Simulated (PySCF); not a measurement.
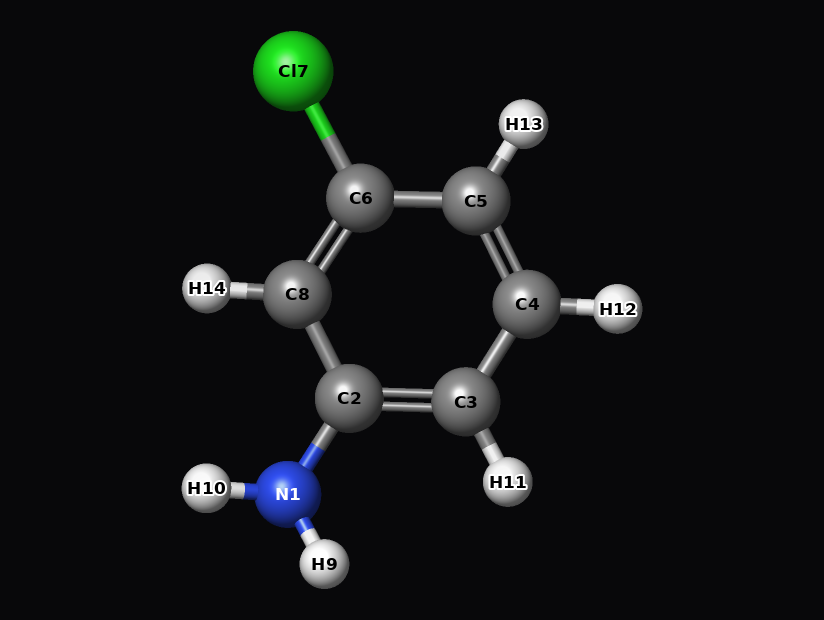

Computed geometry: PBE0-D3(BJ)/def2-SVP optimisation. No frequency run is at hand to confirm it as a minimum. Method: B3LYP/pcJ-1 indirect spin-spin coupling, non-relativistic, gas phase (PySCF 2.14.0). Isotopes: 13C, 1H, 15N.

Give the spin–spin coupling constants of these pairs, with the number of bonds between them: N1/C2, N1/H9, N1/C3, N1/C4.

```
  pair  bonds apart  J (Hz)
N1, C2            1   −15.0
N1, H9            1   −87.6
N1, C3            2    −3.3
N1, C4            3    −1.5
```

The B3LYP/pcJ-1 indirect spin-spin coupling run behind this (14 atoms in its input) needed 69 s of wall time on one thread (processor not recorded).
